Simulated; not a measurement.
# 74SiO₂–15ZnO–11Na₂O (mol %) glass: how the network is joined

A 74SiO₂–15ZnO–11Na₂O (mol %) glass at 2.71 g/cm³. 77 atoms were held at 4000 K as a melt, then quenched to 300 K at 50 K/ps, with the pair potential of Pedone and co-workers (2006). After that the atoms were relaxed with PBE in the fixed cell.

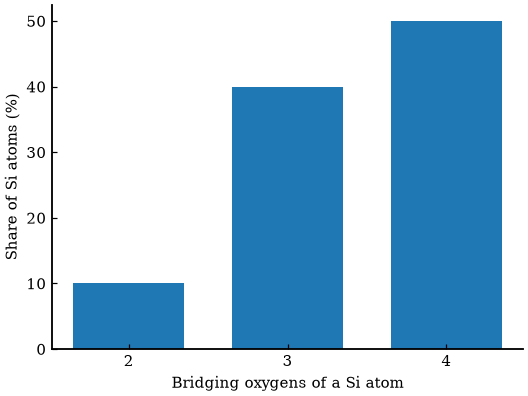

All 20 Si atoms have four oxygen neighbours. Bonds to Zn and Na aren't counted here. An oxygen bridges where it is bound to two or more Si atoms: 34 of the 47 oxygens do, 12 hang on one such atom and 1 on none. On average a Si atom has 3.40 bridging oxygens. Neighbouring units (each a Si atom with its oxygens) share one corner each, never an edge.

Unless a measurement is named, the values are calculated.

Measured cost: 91 s on 4 threads of Arm Neoverse V1, shared host (relaxation of atoms, PBE, Na6Zn4Si20O47, 77 atoms, k-mesh 1×1×1, cutoff 420 eV).
